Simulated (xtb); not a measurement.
**GFN0-xTB run of C4H8FN+ (SMILES C=C(F)C[NH+]C)**

Aim: the energy change on altering one bond length of C4H8FN+ at GFN0-xTB, from 2 runs. 

Program for the calculation: xtb 6.7.1.

4 further runs of the same task are left out: 4 set aside as unsound or not needed.

### Step 1. The structure to begin with

C4H8FN+: 14 atoms, total charge +1, spin state doublet. As SMILES, `C=C(F)C[NH+]C`. Geometry: relaxed at GFN2-xTB. This is one conformer, not always the lowest.

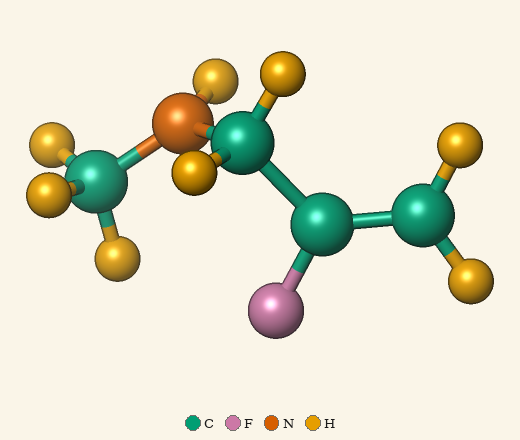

Viewed from a chosen angle; carbon teal, fluorine pink, nitrogen orange, hydrogen amber.

### Step 2. Energy and gradient at GFN0-xTB

Input file struc.xyz:

```xyz
14

C      1.55532000    -1.85556000     0.27898000
C      0.73870000    -0.84790000     0.51967000
F     -0.19815000    -0.89496000     1.47226000
C      0.69586000     0.50613000    -0.19985000
N     -0.58361000     0.64599000    -0.78212000
C     -1.67513000     1.17274000    -0.07776000
H      1.55391000    -2.71931000     0.92691000
H      2.28358000    -1.82951000    -0.51014000
H      1.47804000     0.51632000    -0.96122000
H      0.86733000     1.29840000     0.53598000
H     -0.77649000     0.10145000    -1.61607000
H     -1.37843000     2.05944000     0.49166000
H     -2.05786000     0.45400000     0.67390000
H     -2.50307000     1.39278000    -0.75221000
```

Launch:

```console
$ xtb struc.xyz --grad --json --gfn 0 -c 1 --uhf 1 > out.txt
```

Log:

```text
* xtb version 6.7.1
[...]
          :  # basis functions                  40          :
[...]
          :  # electrons                        35          :
[...]
 Zeroth order Hamiltonian       ...        0 min,  0.000 sec ( 11.469%)
[...]
         ::                     SUMMARY                     ::
         :::::::::::::::::::::::::::::::::::::::::::::::::::::
         :: total energy             -17.941189733594 Eh    ::
         :: gradient norm              0.043389397810 Eh/a0 ::
         :: HOMO-LUMO gap              4.261412248078 eV    ::
         ::.................................................::
         :: H0 energy                -19.446345761612 Eh    ::
         :: repulsion energy           0.260554711672 Eh    ::
         :: electrostat energy         1.284740592164 Eh    ::
         :: -> Gsolv                   0.000000000000 Eh    ::
         ::    -> Gsasa                0.000000000000 Eh    ::
         ::    -> Gshift               0.000000000000 Eh    ::
         :: dispersion energy         -0.003199985953 Eh    ::
         :: short-range corr.         -0.036939289865 Eh    ::
         :: add. restraining           0.000000000000 Eh    ::
         :: total charge               1.000000000000 e     ::
         :::::::::::::::::::::::::::::::::::::::::::::::::::::
[...]
        18        1.0000           -0.3991587             -10.8617 (HOMO)
        19                         -0.2425546              -6.6002 (LUMO)
[...]
     #   Z          covCN         q      C6AA      α(0)
     1   6 C        2.837    -0.390    41.553    10.530
     2   6 C        2.747     0.334    22.550     7.751
     3   9 F        0.788    -0.192    11.198     3.855
     4   6 C        3.741     0.135    20.666     6.563
     5   7 N        2.686    -0.802    41.541     9.650
     6   6 C        3.686     0.047    22.316     6.840
     7   1 H        0.926     0.303     0.698     1.307
     8   1 H        0.926     0.260     0.841     1.434
     9   1 H        0.924     0.143     1.443     1.878
    10   1 H        0.924     0.159     1.330     1.803
    11   1 H        0.860     0.436     0.419     1.014
    12   1 H        0.924     0.186     1.174     1.694
    13   1 H        0.922     0.191     1.147     1.675
    14   1 H        0.924     0.190     1.151     1.678
[...]
     #   Z sym  total        # sym  WBO       # sym  WBO       # sym  WBO
 ---------------------------------------------------------------------------
     1   6 C    3.977 --     2 C    1.855     8 H    0.977     7 H    0.967
     2   6 C    3.840 --     1 C    1.855     3 F    1.012     4 C    0.881
     3   9 F    1.303 --     2 C    1.012     5 N    0.122
     4   6 C    3.946 --     5 N    1.073     9 H    0.963    10 H    0.962
                             2 C    0.881
     5   7 N    3.379 --     4 C    1.073     6 C    1.046    11 H    0.955
                             3 F    0.122
     6   6 C    3.942 --     5 N    1.046    14 H    0.974    12 H    0.965
                            13 H    0.921
     7   1 H    0.990 --     1 C    0.967
     8   1 H    0.986 --     1 C    0.977
     9   1 H    0.982 --     4 C    0.963
    10   1 H    0.986 --     4 C    0.962
[...]
          | TOTAL ENERGY              -17.941189733594 Eh   |
          | GRADIENT NORM               0.043389397810 Eh/α |
          | HOMO-LUMO GAP               4.261412248078 eV   |
           -------------------------------------------------
[...]
```

Standard error:

```text
normal termination of xtb
```

Wall time 0.043 s (1 thread of Intel Xeon Platinum 8259CL at 2.50GHz (Skylake/Cascade Lake), shared host).

### Step 3. The distorted shape at the same level

Input file start.xyz:

```xyz
14

C      2.535234    -3.064715    -0.009839
C      0.738700    -0.847900     0.519670
F     -0.198150    -0.894960     1.472260
C      0.695860     0.506130    -0.199850
N     -0.583610     0.645990    -0.782120
C     -1.675130     1.172740    -0.077760
H      2.533824    -3.928465     0.638091
H      3.263494    -3.038665    -0.798959
H      1.478040     0.516320    -0.961220
H      0.867330     1.298400     0.535980
H     -0.776490     0.101450    -1.616070
H     -1.378430     2.059440     0.491660
H     -2.057860     0.454000     0.673900
H     -2.503070     1.392780    -0.752210
```

Launch:

```console
$ xtb start.xyz --grad --gfn 0 -c 1 -u 1 | tee run.log
```

Log:

```text
* xtb version 6.7.1
[...]
          :  # basis functions                  40          :
[...]
          :  # electrons                        35          :
[...]
 Zeroth order Hamiltonian       ...        0 min,  0.000 sec ( 12.482%)
[...]
         ::                     SUMMARY                     ::
         :::::::::::::::::::::::::::::::::::::::::::::::::::::
         :: total energy             -17.760402388659 Eh    ::
         :: gradient norm              0.150656507849 Eh/a0 ::
         :: HOMO-LUMO gap              0.183419191527 eV    ::
         ::.................................................::
         :: H0 energy                -19.209469589605 Eh    ::
         :: repulsion energy           0.209877202024 Eh    ::
         :: electrostat energy         1.278161785383 Eh    ::
         :: -> Gsolv                   0.000000000000 Eh    ::
         ::    -> Gsasa                0.000000000000 Eh    ::
         ::    -> Gshift               0.000000000000 Eh    ::
         :: dispersion energy         -0.002832482314 Eh    ::
         :: short-range corr.         -0.036139304147 Eh    ::
         :: add. restraining           0.000000000000 Eh    ::
         :: total charge               1.000000000000 e     ::
         :::::::::::::::::::::::::::::::::::::::::::::::::::::
[...]
        18        0.9720           -0.3749021             -10.2016 (HOMO)
        19        0.0280           -0.3681615             -10.0182 (LUMO)
[...]
     #   Z          covCN         q      C6AA      α(0)
     1   6 C        1.852    -0.340    42.588    10.530
     2   6 C        1.766     0.193    27.118     8.410
     3   9 F        0.786    -0.172    11.001     3.821
     4   6 C        3.740     0.198    19.636     6.398
     5   7 N        2.686    -0.811    41.886     9.690
     6   6 C        3.686     0.049    22.280     6.834
     7   1 H        0.926     0.314     0.669     1.279
     8   1 H        0.926     0.300     0.709     1.317
     9   1 H        0.924     0.136     1.493     1.911
    10   1 H        0.924     0.147     1.410     1.857
    11   1 H        0.860     0.433     0.423     1.019
    12   1 H        0.924     0.180     1.206     1.718
    13   1 H        0.922     0.189     1.156     1.681
    14   1 H        0.924     0.183     1.187     1.704
[...]
     #   Z sym  total        # sym  WBO       # sym  WBO       # sym  WBO
 ---------------------------------------------------------------------------
     1   6 C    2.151 --     7 H    1.014     8 H    1.013
     2   6 C    2.845 --     3 F    1.617     4 C    0.918     5 N    0.191
     3   9 F    1.820 --     2 C    1.617
     4   6 C    3.935 --     5 N    1.037     9 H    0.971    10 H    0.943
                             2 C    0.918
     5   7 N    3.311 --     4 C    1.037     6 C    1.003    11 H    0.955
                             2 C    0.191
     6   6 C    3.941 --     5 N    1.003    14 H    0.978    12 H    0.976
                            13 H    0.956
     7   1 H    1.010 --     1 C    1.014
     8   1 H    1.010 --     1 C    1.013
     9   1 H    1.000 --     4 C    0.971
    10   1 H    0.985 --     4 C    0.943
[...]
          | TOTAL ENERGY              -17.760402388659 Eh   |
          | GRADIENT NORM               0.150656507849 Eh/α |
          | HOMO-LUMO GAP               0.183419191527 eV   |
           -------------------------------------------------
[...]
```

Standard error:

```text
normal termination of xtb
```

It took 0.051 s on 1 thread of Intel Xeon Platinum 8259CL at 2.50GHz (Skylake/Cascade Lake), shared host.

### Step 4. Outcome

Level: GFN0-xTB.

| quantity | value |
| --- | --- |
| first shape: total energy | -17.94119 Eh |
| first shape: HOMO energy (partly filled) | -10.86 eV |
| first shape: LUMO energy | -6.60 eV |
| first shape: dispersion energy | -8.40 kJ/mol |
| first shape: largest force on an atom | 1.448 eV/Å |
| first shape: mean polarisability (D4 model) | 57.7 bohr³ |
| distorted shape: total energy | -17.76040 Eh |
| distorted shape: HOMO energy (partly filled) | -10.20 eV |
| distorted shape: LUMO energy | -10.02 eV |
| distorted shape: dispersion energy | -7.44 kJ/mol |
| distorted shape: largest force on an atom | 5.106 eV/Å |
| distorted shape: mean polarisability (D4 model) | 58.2 bohr³ |
| energy change with the C1–C2 bond stretched from 1.319 to 2.902 Å | 4.919 eV |

With the C1–C2 bond stretched from 1.319 to 2.902 Å the energy rises by 4.92 eV (475 kJ/mol). The first shape isn't relaxed at this level, so the change isn't measured from a minimum. The largest force (first shape) is 1.45 eV/Å: the shape isn't a stationary point for this species at this level.
